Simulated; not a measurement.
# Band structures of PtS₂ and PtSe₂

PtS₂ and PtSe₂ in single layers of one structure, both calculated with the LDA functional. They differ in one element alone, S and Se, which stand in one column of the periodic table. Each panel has its zero at its own valence-band top.

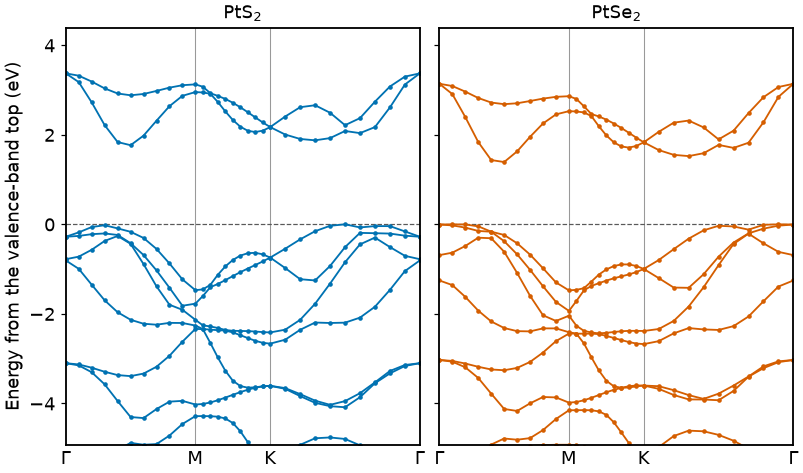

| compound | a (Å) | gap on the path (eV) | kind | valence top | conduction bottom |
| --- | --- | --- | --- | --- | --- |
| PtS₂ | 3.51 | 1.77 | indirect | between K and Γ (about 50 % of the way from K) | between Γ and M (about 50 % of the way from Γ) |
| PtSe₂ | 3.68 | 1.39 | indirect | between Γ and K (about 10 % of the way from Γ) | between Γ and M (about 50 % of the way from Γ) |

From PtS₂ to PtSe₂ the gap falls, from 1.77 to 1.39 eV. Both gaps are indirect on this path. Spin–orbit coupling is left out, which matters most for the heaviest of them.

Measured cost of the runs behind these results (SCF and bands, LDA, 3 atoms, k-mesh 6×6×1, cutoff 420 eV), on shared hosts:

| formula | hardware | wall time |
| --- | --- | --- |
| PtS2 | 4 threads of Arm Neoverse N1 | 3.7 s |
| PtSe2 | 4 threads of Arm Neoverse V1 | 3.6 s |
